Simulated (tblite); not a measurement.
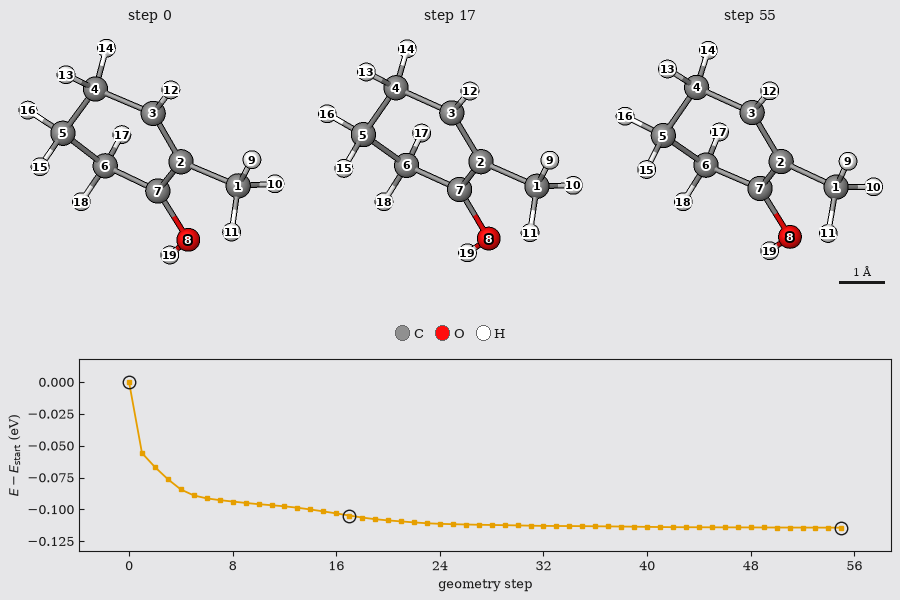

Frames of a relaxation of C$_{7}$H$_{11}$O (multiplicity 2), marked on the history of the run. The picture is a ball-and-stick view, seen from a free direction.

Computed with GFN2-xTB geometry optimisation, gas phase in tblite. 

What happens along the run?

Answer. The energy falls by 0.114 eV in 55 geometry steps. The atom that moves furthest after the best rigid fit is H15 (0.20 Å). By element the largest moves are H 0.20 Å, O 0.09 Å, C 0.08 Å. Some distances before and after: C2–C7 1.437 → 1.388 Å, C2–C3 1.345 → 1.375 Å, C3–C4 1.517 → 1.493 Å, C1–C2 1.517 → 1.503 Å. Among the angles between lasting bonds that change: C3–C4–C5 113.5° → 110.7°, C4–C5–C6 112.3° → 109.8°, H10–C1–H11 109.6° → 107.5°. From step 0 to 17: H15 moves most (0.11 Å), energy −0.105 eV. From step 17 to 55: H16 moves most (0.10 Å), energy −0.010 eV.

The GFN2-xTB geometry optimisation behind this (19 atoms in its input) took 0.4 s on one thread of AMD EPYC, with a peak memory of 0.18 GiB. The host was shared, so the time is rough.
